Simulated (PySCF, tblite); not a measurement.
# C₃H₇N: changes of charge

Wanted: changes of charge for C₃H₇N (`C[C@@H]1CN1`).

Programs: tblite 0.8.0 and PySCF 2.14.0, with routines of our own; each step states its level. All values are computed. Atoms count from 0.

## 1. The system as given

11 atoms, charge 0, multiplicity 1; geometry from: start built from the parent or by distance geometry.

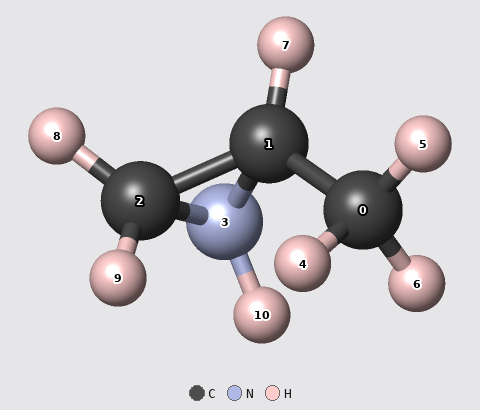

The starting geometry (carbon dark grey, nitrogen light blue, hydrogen pink).

## 2. Geometry optimisation with GFN2-xTB

Job settings and geometry (Å):

```
{"job": {"kind": "relax", "xc": "GFN2-xTB", "basis": "xTB"}, "charge": 0, "multiplicity": 1}
C      1.291600     0.138700     0.023500
C     -0.021700    -0.444800    -0.517300
C     -1.229000     0.338100    -0.166400
N     -0.952800    -0.871900     0.502800
H      1.072500     1.220700     0.233600
H      2.102900     0.065800    -0.683800
H      1.531400    -0.299400     1.004600
H      0.026800    -1.073400    -1.395600
H     -2.068600     0.378300    -0.909800
H     -1.102500     1.316300     0.348300
H     -0.639800    -0.763100     1.508200
```

Run with:

```
> OMP_NUM_THREADS=1 python redox_run.py task.json out
```

The driver reads the jobs from task.json and runs them one after another.

The log of the run:

```text
step      E/eV     max force
  0    -350.08296    2.114
  1    -350.20680    0.945
  2    -350.24197    0.662
  3    -350.27128    0.412
  4    -350.28134    0.293
  5    -350.28936    0.219
  6    -350.29913    0.266
  7    -350.30704    0.268
  8    -350.31309    0.238
  9    -350.31865    0.227
 10    -350.32383    0.222
 11    -350.32765    0.157
 12    -350.32980    0.104
 13    -350.33110    0.099
 14    -350.33219    0.094
 15    -350.33302    0.078
 16    -350.33366    0.069
 17    -350.33422    0.061
 18    -350.33467    0.051
 19    -350.33494    0.042
 20    -350.33508    0.042
 21    -350.33520    0.037
 22    -350.33535    0.039
 23    -350.33552    0.036
 24    -350.33568    0.031
 25    -350.33584    0.038
 26    -350.33605    0.053
 27    -350.33638    0.064
 28    -350.33694    0.093
 29    -350.33803    0.125
 30    -350.34023    0.183
 31    -350.34296    0.263
 32    -350.34923    0.253
 33    -350.35708    0.249
 34    -350.35518    0.396
 35    -350.36400    0.283
 36    -350.36708    0.137
 37    -350.37099    0.113
 38    -350.37930    0.285
 39    -350.38214    0.130
 40    -350.38462    0.135
 41    -350.38805    0.184
 42    -350.38981    0.121
 43    -350.39146    0.119
 44    -350.39313    0.099
 45    -350.39404    0.103
 46    -350.39548    0.112
 47    -350.39686    0.103
 48    -350.39743    0.101
 49    -350.39782    0.055
 50    -350.39811    0.050
 51    -350.39856    0.045
 52    -350.39875    0.030
 53    -350.39892    0.027
 54    -350.39900    0.030
 55    -350.39908    0.030
 56    -350.39916    0.028
 57    -350.39922    0.021
 58    -350.39925    0.015
 59    -350.39926    0.010
 60    -350.39928    0.012
 61    -350.39930    0.013
 62    -350.39933    0.011
 63    -350.39934    0.007
```

Hardware: 1 thread of Arm Neoverse V1, shared host.

Step by step: (not every step is listed)

```tsv
step	energy from step 0 (eV)	largest force (eV/Å)
0	0.0000	2.1141
1	-0.1238	0.9448
2	-0.1590	0.6623
3	-0.1883	0.4124
4	-0.1984	0.2935
5	-0.2064	0.2191
6	-0.2162	0.2660
7	-0.2241	0.2682
8	-0.2301	0.2378
13	-0.2481	0.0992
18	-0.2517	0.0509
23	-0.2526	0.0361
28	-0.2540	0.0928
33	-0.2741	0.2487
38	-0.2963	0.2853
43	-0.3085	0.1191
48	-0.3145	0.1009
53	-0.3160	0.0270
58	-0.3163	0.0148
59	-0.3163	0.0105
60	-0.3163	0.0115
61	-0.3163	0.0131
62	-0.3164	0.0114
63	-0.3164	0.0067
```

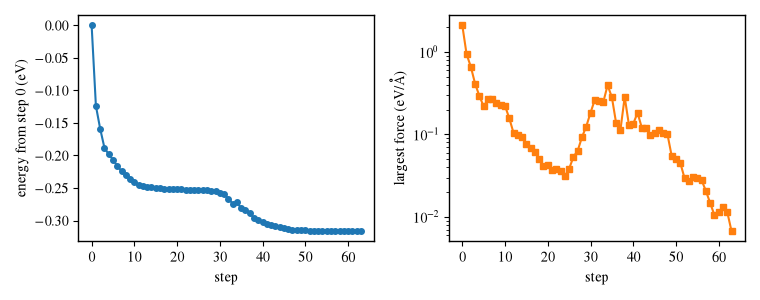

Energy and force, step by step.

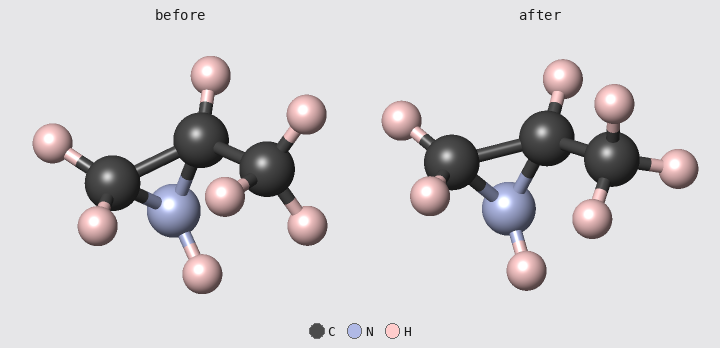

The geometry before (left) and after (right).

Close pairs (by a distance rule), those that changed most:

```tsv
bond	before (Å)	after (Å)	change (Å)
N3–H10	1.059	1.016	-0.043
C2–H8	1.122	1.081	-0.041
C2–N3	1.410	1.448	+0.038
C0–H4	1.124	1.089	-0.034
C2–H9	1.113	1.084	-0.028
C0–C1	1.535	1.508	-0.027
C0–H6	1.101	1.089	-0.012
C0–H5	1.079	1.089	+0.010
```

The end geometry stands in the next job.

## 3. Harmonic vibrations with GFN2-xTB

Job settings and geometry (Å):

```
{"job": {"kind": "ir", "xc": "GFN2-xTB", "basis": "xTB"}, "charge": 0, "multiplicity": 1}
C      1.313887     0.124101     0.057955
C     -0.013514    -0.461350    -0.354738
C     -1.245266     0.355953    -0.305513
N     -1.041703    -0.737364     0.622204
H      1.179943     0.875356     0.835279
H      1.799566     0.593038    -0.795938
H      1.968824    -0.657734     0.439868
H      0.053150    -1.219579    -1.128761
H     -2.026036     0.189676    -1.035028
H     -1.177414     1.377711     0.051209
H     -0.800588    -0.434468     1.561535
```

The log of the run:

```text
mode    cm-1     km/mol
  1     173.5      0.21
  2     353.2      1.37
  3     398.4      2.01
  4     833.3     16.95
  5     897.9      9.35
  6     922.7     15.87
  7     956.8     10.27
  8     981.1     40.68
  9    1061.2      1.21
 10    1072.6      2.10
 11    1105.5     11.51
 12    1128.2      7.49
 13    1199.0     14.55
 14    1215.8     20.94
 15    1275.5      7.01
 16    1399.1      9.59
 17    1417.8     17.31
 18    1478.8     10.22
 19    1488.6      6.05
 20    1498.5      3.54
 21    3012.8      4.62
 22    3017.2     18.54
 23    3021.0     26.91
 24    3026.7     26.59
 25    3033.7    106.73
 26    3069.2     34.55
 27    3354.5     18.38
ZPE 253.565  H(298)-E 267.962  G(298)-E 183.894 kJ/mol  S 281.97 J/(mol K)
```

Hardware: 1 thread of Arm Neoverse V1, shared host.

Which atoms move in the most intense modes:

```tsv
cm⁻¹	km/mol	atoms
981	40.7	H10 34 %, H4 14 %, C0 10 %, H7 10 %
1216	20.9	H10 44 %, N3 14 %, H8 14 %, H9 13 %
3017	18.5	H6 53 %, H5 29 %
3021	26.9	H4 36 %, H9 32 %, H7 17 %
3027	26.6	H5 61 %, H6 30 %
3034	106.7	H9 49 %, H7 33 %
3069	34.5	H8 92 %
3354	18.4	H10 93 %
```

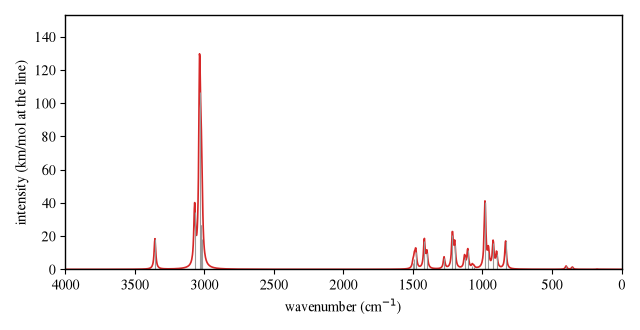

The infrared spectrum from these modes, unscaled. Lines are broadened to a width of 14 cm⁻¹ (Lorentzian).

## 4. Geometry optimisation at PBE0-D3(BJ)/def2-SVP

The job, as its differences from that of step 3:

```diff
@@ -1,2 +1,2 @@
-{"job": {"kind": "ir", "xc": "GFN2-xTB", "basis": "xTB"}, "charge": 0, "multiplicity": 1}
+{"job": {"xc": "PBE0", "basis": "def2-SVP", "d3": "d3bj", "grid": 1, "kind": "geom"}, "charge": 0, "multiplicity": 1}
 C      1.313887     0.124101     0.057955
```

The log of the run:

```text
step   0  E = -172.91220319  max force = 0.011705
step   1  E = -172.91336012  max force = 0.002119
step   2  E = -172.91338353  max force = 0.000213
step   3  E = -172.91338659  max force = 0.000073
optimisation converged
```

It took 9.5 s on 1 thread of Arm Neoverse V1, shared host.

Step by step:

```tsv
step	energy from step 0 (eV)	largest force component (eV/Å)
0	0.0000	0.6019
1	-0.0315	0.1090
2	-0.0321	0.0110
3	-0.0322	0.0038
```

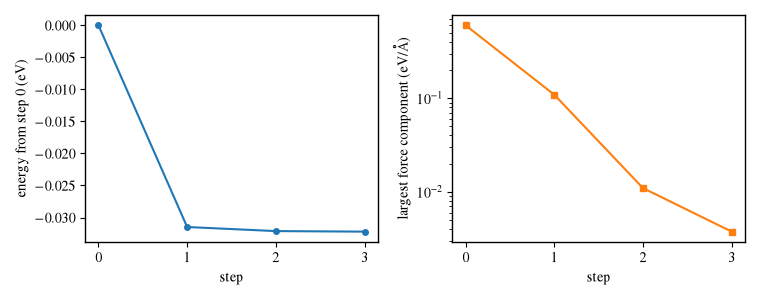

Energy and force, step by step.

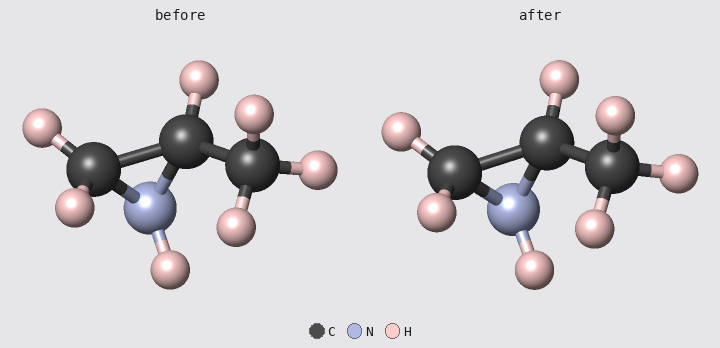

The geometry before (left) and after (right).

Distances of close pairs at the start and the end, largest changes first:

```tsv
bond	before (Å)	after (Å)	change (Å)
C2–H8	1.081	1.095	+0.014
C0–H4	1.089	1.102	+0.013
C0–H5	1.089	1.101	+0.013
C0–H6	1.089	1.102	+0.013
C2–H9	1.084	1.097	+0.013
C1–H7	1.086	1.098	+0.012
C1–N3	1.445	1.454	+0.009
C2–N3	1.448	1.456	+0.008
```

The next job starts from the end point, and lists it.

```tsv
at the end point	value
point group (found at 0.08 Å tolerance)	C1
rotational constants (GHz, main isotopes)	17.008, 6.569, 5.852
dipole moment (D)	1.79
```

## 5. Harmonic vibrations (C3H7N): PBE0-D3(BJ)/def2-SVP

Job settings and geometry (Å):

```
{"job": {"xc": "PBE0", "basis": "def2-SVP", "d3": "d3bj", "grid": 2, "kind": "hessian"}, "charge": 0, "multiplicity": 1}
C      1.301231     0.137753     0.045389
C     -0.014873    -0.459588    -0.367639
C     -1.262482     0.330156    -0.282209
N     -1.025570    -0.782973     0.626298
H      1.159437     0.911735     0.817147
H      1.813376     0.606164    -0.809713
H      1.974239    -0.631509     0.456909
H      0.057458    -1.208403    -1.167375
H     -2.067026     0.183506    -1.011077
H     -1.182778     1.355748     0.098630
H     -0.739099    -0.436862     1.542071
```

The log of the run:

```text
coarse grid: 8664 points
cycle   1  E = -172.8660292909  dE =  3.918e-01  |g| = 3.071e-01  |ddm| = 3.202e+00
cycle   2  E = -172.8661602279  dE = -1.309e-04  |g| = 3.242e-01  |ddm| = 7.678e-01
cycle   3  E = -172.8911625488  dE = -2.500e-02  |g| = 4.917e-02  |ddm| = 3.734e-01
cycle   4  E = -172.8915786225  dE = -4.161e-04  |g| = 2.024e-02  |ddm| = 5.277e-02
cycle   5  E = -172.8916706607  dE = -9.204e-05  |g| = 4.034e-03  |ddm| = 2.129e-02
cycle   6  E = -172.8916742819  dE = -3.621e-06  |g| = 8.785e-04  |ddm| = 5.059e-03
final grid: 82224 points
cycle   7  E = -172.9133656152  dE = -2.058e-05  |g| = 7.053e-03  |ddm| = 2.321e-02
cycle   8  E = -172.9133621362  dE =  3.479e-06  |g| = 8.068e-03  |ddm| = 1.544e-02
cycle   9  E = -172.9133786428  dE = -1.651e-05  |g| = 4.724e-04  |ddm| = 8.479e-03
cycle  10  E = -172.9133786888  dE = -4.603e-08  |g| = 1.666e-04  |ddm| = 5.455e-04
cycle  11  E = -172.9133786948  dE = -5.991e-09  |g| = 3.369e-05  |ddm| = 1.724e-04
cycle  12  E = -172.9133786950  dE = -2.034e-10  |g| = 1.477e-05  |ddm| = 4.178e-05
cycle  13  E = -172.9133786951  dE = -4.917e-11  |g| = 1.365e-06  |ddm| = 1.334e-05
converged SCF energy = -172.9133786951

mode    cm-1
  1     233.0
  2     362.3
  3     404.4
  4     805.0
  5     863.9
  6     910.4
  7     948.9
  8     990.3
  9    1028.5
 10    1093.2
 11    1141.5
 12    1161.2
 13    1233.6
 14    1253.2
 15    1306.9
 16    1383.2
 17    1435.6
 18    1454.8
 19    1470.7
 20    1518.7
 21    3045.6
 22    3116.0
 23    3131.8
 24    3142.8
 25    3149.8
 26    3212.4
 27    3541.0
ZPE 259.222  H(298)-E 273.355  G(298)-E 189.979 kJ/mol  S 279.65 J/(mol K)
```

Wall time 1.8 min (1 thread of Arm Neoverse V1, shared host); peak memory 1.4 GiB.

Zero-point energy 259.22 kJ/mol (xTB gave 253.56).

## 6. Single point (C3H7N): wB97X-D3(BJ)/ma-def2-TZVP

Geometry: PBE0-D3(BJ)/def2-SVP.

The job, as its differences from that of step 5:

```diff
@@ -1,2 +1,2 @@
-{"job": {"xc": "PBE0", "basis": "def2-SVP", "d3": "d3bj", "grid": 2, "kind": "hessian"}, "charge": 0, "multiplicity": 1}
+{"job": {"kind": "sp", "xc": "wB97X", "basis": "ma-def2-TZVP", "d3": "d3bj", "grid": 2}, "charge": 0, "multiplicity": 1}
 C      1.301231     0.137753     0.045389
```

The log of the run:

```text
coarse grid: 8664 points
cycle   1  E = -173.3834065160  dE =  6.063e-01  |g| = 2.956e-01  |ddm| = 2.230e+00
cycle   2  E = -173.3977679517  dE = -1.436e-02  |g| = 2.126e-01  |ddm| = 4.530e-01
cycle   3  E = -173.4059282268  dE = -8.160e-03  |g| = 5.114e-02  |ddm| = 1.764e-01
cycle   4  E = -173.4064757969  dE = -5.476e-04  |g| = 1.094e-02  |ddm| = 5.249e-02
cycle   5  E = -173.4065100294  dE = -3.423e-05  |g| = 3.346e-03  |ddm| = 1.755e-02
cycle   6  E = -173.4065134490  dE = -3.420e-06  |g| = 7.892e-04  |ddm| = 5.008e-03
final grid: 82224 points
cycle   7  E = -173.3925639004  dE = -3.993e-05  |g| = 2.562e-03  |ddm| = 4.348e-02
cycle   8  E = -173.3925650372  dE = -1.137e-06  |g| = 1.605e-03  |ddm| = 4.711e-03
cycle   9  E = -173.3925656058  dE = -5.686e-07  |g| = 2.160e-04  |ddm| = 1.216e-03
cycle  10  E = -173.3925656257  dE = -1.990e-08  |g| = 8.471e-05  |ddm| = 5.445e-04
cycle  11  E = -173.3925656278  dE = -2.046e-09  |g| = 2.932e-05  |ddm| = 1.105e-04
converged SCF energy = -173.3925656278
```

It took 9 s on 1 thread of Arm Neoverse V1, shared host; peak memory 0.61 GiB.

## 7. Single point (C₃H₇N+ (doublet)): wB97X-D3(BJ)/ma-def2-TZVP

Geometry: PBE0-D3(BJ)/def2-SVP, that of another charge or spin state.

The job, as its differences from that of step 6:

```diff
@@ -1,2 +1,2 @@
-{"job": {"kind": "sp", "xc": "wB97X", "basis": "ma-def2-TZVP", "d3": "d3bj", "grid": 2}, "charge": 0, "multiplicity": 1}
+{"job": {"kind": "sp", "xc": "wB97X", "basis": "ma-def2-TZVP", "d3": "d3bj", "grid": 2}, "charge": 1, "multiplicity": 2}
 C      1.301231     0.137753     0.045389
```

The log of the run:

```text
final grid: 82224 points
cycle   1  E = -172.9973318199  dE = -1.818e-02  |g| = 3.359e-01  |ddm| = 5.168e-01
cycle   2  E = -172.9947613374  dE =  2.570e-03  |g| = 3.416e-01  |ddm| = 3.534e-01
cycle   3  E = -173.0424588343  dE = -4.770e-02  |g| = 3.151e-02  |ddm| = 1.982e-01
cycle   4  E = -173.0430087114  dE = -5.499e-04  |g| = 9.947e-03  |ddm| = 2.500e-02
cycle   5  E = -173.0431466847  dE = -1.380e-04  |g| = 4.127e-03  |ddm| = 1.587e-02
cycle   6  E = -173.0431910855  dE = -4.440e-05  |g| = 2.358e-03  |ddm| = 9.251e-03
cycle   7  E = -173.0432067288  dE = -1.564e-05  |g| = 1.156e-03  |ddm| = 5.852e-03
cycle   8  E = -173.0432119664  dE = -5.238e-06  |g| = 6.575e-04  |ddm| = 3.632e-03
cycle   9  E = -173.0432141619  dE = -2.196e-06  |g| = 3.397e-04  |ddm| = 2.449e-03
cycle  10  E = -173.0432148968  dE = -7.349e-07  |g| = 1.411e-04  |ddm| = 1.752e-03
cycle  11  E = -173.0432149775  dE = -8.075e-08  |g| = 6.234e-05  |ddm| = 5.866e-04
cycle  12  E = -173.0432149867  dE = -9.145e-09  |g| = 3.261e-05  |ddm| = 1.448e-04
converged SCF energy = -173.0432149867
```

It took 18 s on 1 thread of Arm Neoverse V1, shared host; peak memory 0.67 GiB.

[end of part 1 of 3]
